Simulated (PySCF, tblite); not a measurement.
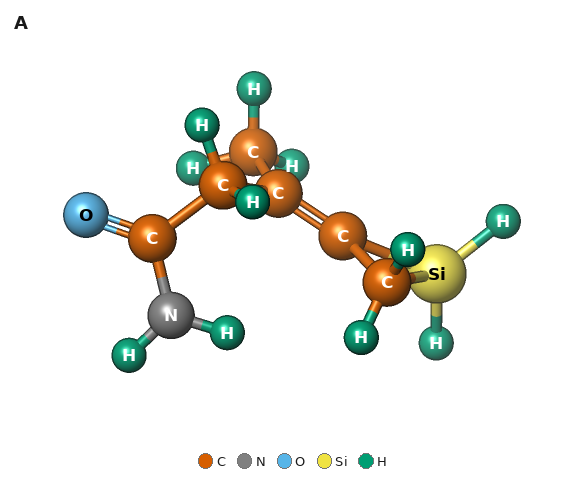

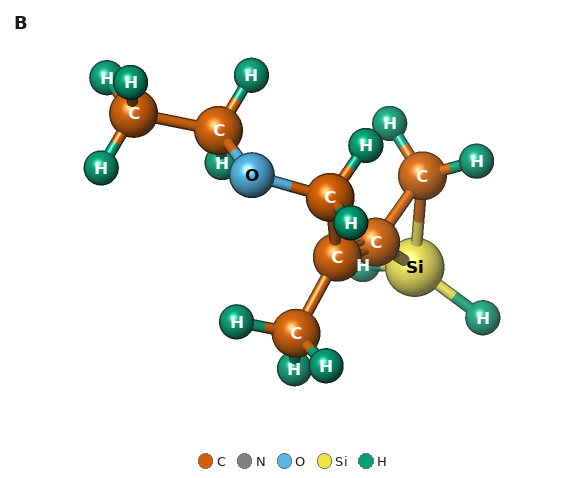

Two related species, optimised with GFN2-xTB; properties computed with PySCF 2.14.0. Both: charge 0, singlet.

> Identify both.

A is C6H11NOSi (C/C(CC(N)=O)=C1/C[SiH2]1), B is C7H14OSi (CCOC/C(C)=C1\C[SiH2]1).

Compare them. With PBE0/pcSseg-1: dipole moment (D), HOMO–LUMO gap (eV), HOMO energy (Kohn–Sham orbital) (eV), shielding of Si (ppm), Hirshfeld charge of Si (e), IAO charge of Si (e). With GFN2-xTB: mean Si–C length (Å), mean Si–H length (Å).

```tsv
quantity	A	B
dipole moment (D)	3.65	1.08
HOMO–LUMO gap (eV)	6.39	6.58
HOMO energy (Kohn–Sham orbital) (eV)	−6.91	−6.90
shielding of Si (ppm)	492.9	497.8
Hirshfeld charge of Si (e)	0.31	0.30
IAO charge of Si (e)	0.64	0.63
mean Si–C length (Å)	1.876	1.876
mean Si–H length (Å)	1.453	1.453
```

Each is one conformer, and GFN2-xTB frequency runs at these geometries show minima.

The geometry is semi-empirical. Around Si such bond lengths and angles can be off by a tenth of an ångström or more and by several degrees, and values that hang on the shape move with them.

Wall times with 20 to 23 atoms in the input: PBE0/pcSseg-1 NMR shielding in PySCF (2 runs), 74 to 86 s each. They ran on one thread of Arm Neoverse N1. The hosts were shared with other jobs, which can slow a run.
